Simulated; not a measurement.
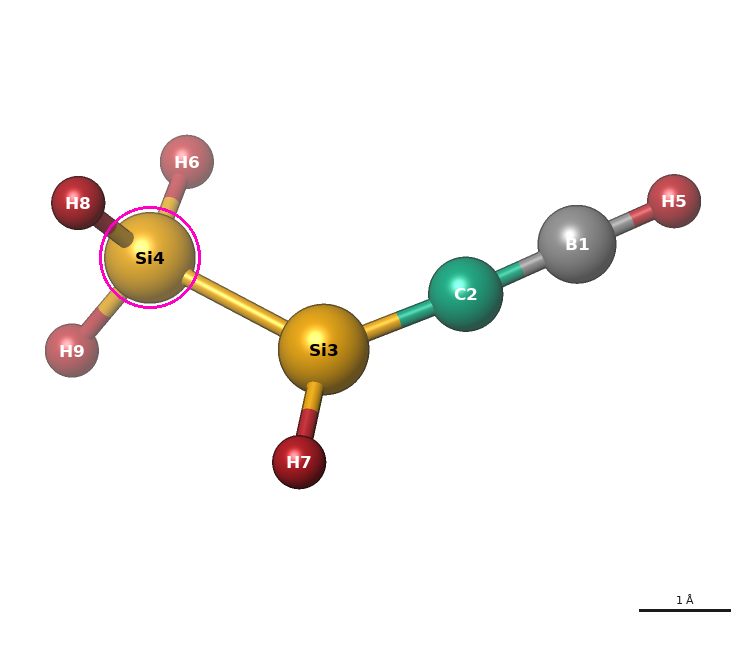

Orthographic view. Distant atoms are faded towards the background colour. The computed structure is the end point of a PBE-D4/def2-SVP optimisation. No frequency run is at hand to confirm it as a minimum.

Name the neighbours of the circled atom.

Answer. The circled atom is Si4; it is bonded to Si3, H6, H8, H9.

Of Si4 and H8, which is nearer the viewer?

Answer. H8; the bond to Si4 points away from the viewer, so it looks shorter than its 1.51 Å.

Which atom is nearest the viewer?

Answer. H7, 1.3 Å in front of the mean position.

What is the shortest path along bonds from the circled atom to B1?

Answer. Si4–Si3–C2–B1, 3 bonds; through space the two are 4.76 Å apart.

The run behind this (9 atoms in its input) needed 93 s on 2 threads of AMD EPYC 7571. The host was shared, so the time is rough. The program was a development build.
